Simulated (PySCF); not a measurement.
Geometry relaxation of SiH$_{4}$S

The run: geometry relaxation of SiH$_{4}$S (sulfanylsilane). Method and program: PBE0-D3(BJ)/def2-SVP geometry optimisation, gas phase (PySCF 2.14.0).

It belongs to a series of runs on one base structure; here: H on Si replaced by SH.

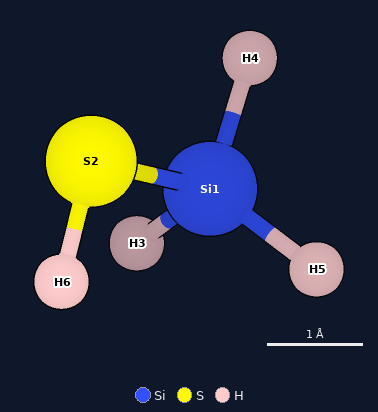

**Figure 1.** The starting structure (ball-and-stick view, seen at a tilt; atoms are numbered from 1 in the order of the input).

### Input file
```
{"job": {"xc": "PBE0", "basis": "def2-SVP", "d3": "d3bj", "grid": 1, "shake": 0.01, "kind": "geom"}, "charge": 0, "multiplicity": 1}
Si    -0.559660    -0.035010     0.016400
S      1.388820     0.800010    -0.207970
H     -0.704780    -0.563530     1.348240
H     -1.406430     1.141400    -0.208570
H     -0.745710    -1.056370    -1.005810
H      2.051930    -0.316520     0.013050
```

The first line tells a small driver script what to run in PySCF; the rest is the geometry in Å.

Launch command:
```bash
OMP_NUM_THREADS=1 python <driver script> task.json out
```

### What the program printed
```
step   0  E = -689.61833276  max force = 0.020202
step   1  E = -689.62169794  max force = 0.005203
step   2  E = -689.62179688  max force = 0.000739
step   3  E = -689.62179989  max force = 0.000204
optimisation converged
```

### Trajectory as extended XYZ (Å, eV, eV/Å), 4 frames, from step=0 to step=3
```
6
Properties=species:S:1:pos:R:3:forces:R:3 step=0 energy=-18765.47066
Si   -0.5597   -0.0350    0.0164    0.6825   0.6056  -0.4657
S     1.3888    0.8000   -0.2080   -0.0594   1.0388  -0.1870
H    -0.7048   -0.5635    1.3482   -0.3172  -0.4748   0.9192
H    -1.4064    1.1414   -0.2086   -0.4451   0.2232  -0.0440
H    -0.7457   -1.0564   -1.0058   -0.3310  -0.5493  -0.3859
H     2.0519   -0.3165    0.0131    0.4702  -0.8435   0.1635
6
Properties=species:S:1:pos:R:3:forces:R:3 step=1 energy=-18765.56223
Si   -0.4910   -0.1175   -0.0004   -0.0614  -0.0696   0.0936
S     1.4696    0.7384   -0.1969    0.1302  -0.2675   0.0445
H    -0.7275   -0.6914    1.3632    0.0460   0.0315  -0.0650
H    -1.4272    1.0169   -0.2239   -0.0131   0.0479  -0.0144
H    -0.7602   -1.1881   -1.0075    0.0482   0.0128  -0.0114
H     2.1366   -0.4276    0.0333   -0.1501   0.2449  -0.0472
6
Properties=species:S:1:pos:R:3:forces:R:3 step=2 energy=-18765.56492
Si   -0.4936   -0.1176    0.0015   -0.0380  -0.0053   0.0155
S     1.4681    0.7327   -0.1953    0.0247  -0.0161   0.0022
H    -0.7211   -0.6909    1.3624    0.0083   0.0041  -0.0079
H    -1.4277    1.0213   -0.2249    0.0052  -0.0029  -0.0015
H    -0.7492   -1.1870   -1.0096    0.0123   0.0042  -0.0056
H     2.1238   -0.4276    0.0338   -0.0124   0.0160  -0.0027
6
Properties=species:S:1:pos:R:3:forces:R:3 step=3 energy=-18765.56501
Si   -0.4948   -0.1171    0.0017   -0.0105  -0.0024   0.0012
S     1.4683    0.7318   -0.1936    0.0067   0.0083   0.0004
H    -0.7209   -0.6909    1.3620   -0.0002  -0.0005  -0.0001
H    -1.4283    1.0217   -0.2258    0.0004  -0.0010  -0.0004
H    -0.7454   -1.1857   -1.0113    0.0026   0.0016  -0.0025
H     2.1212   -0.4290    0.0349    0.0010  -0.0060   0.0015
```

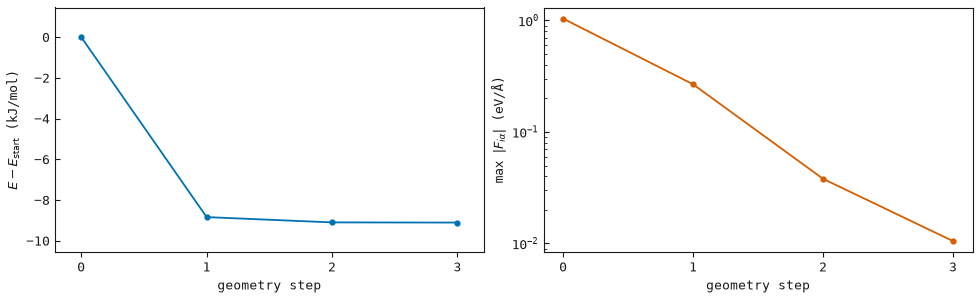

**Figure 2.** Progress of the relaxation, step by step (steps are counted from 0).

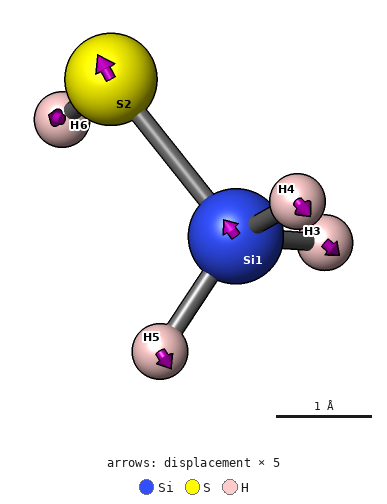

**Figure 3.** The starting structure with the displacements as pink arrows, magnified 5 times (ball-and-stick view, seen at a tilt). The two geometries are laid on each other by the best rigid fit. After 3 geometry steps the energy has fallen by 9.10 kJ/mol. The largest force component goes from 1 to 0.011 eV/Å. S2 moves most after the best rigid fit: 0.061 Å. By element the largest moves are S 0.061 Å, H 0.049 Å, Si 0.046 Å. Among the contacts that change: Si1–H3 1.440 → 1.494 Å, Si1–H5 1.457 → 1.494 Å, S2–H6 1.317 → 1.351 Å, Si1–H4 1.467 → 1.490 Å. Among the angles that change: H3–Si1–H5 112.3° → 108.5°, S2–Si1–H4 101.4° → 104.9°, H3–Si1–H4 112.2° → 109.7°. (Atoms are counted from 1 in the order of the input.)

### Results in brief

| quantity | value |
| --- | --- |
| outcome | converged |
| total energy | −689.621800 hartree |
| dipole moment | 1.21 D |
| point group | Cs |
| hardware | 1 CPU thread, shared host |
| wall time | 3.4 s |
| peak memory | 0.26 GiB |

Hardware used: one thread of Arm Neoverse V1. The machine was shared with other jobs.
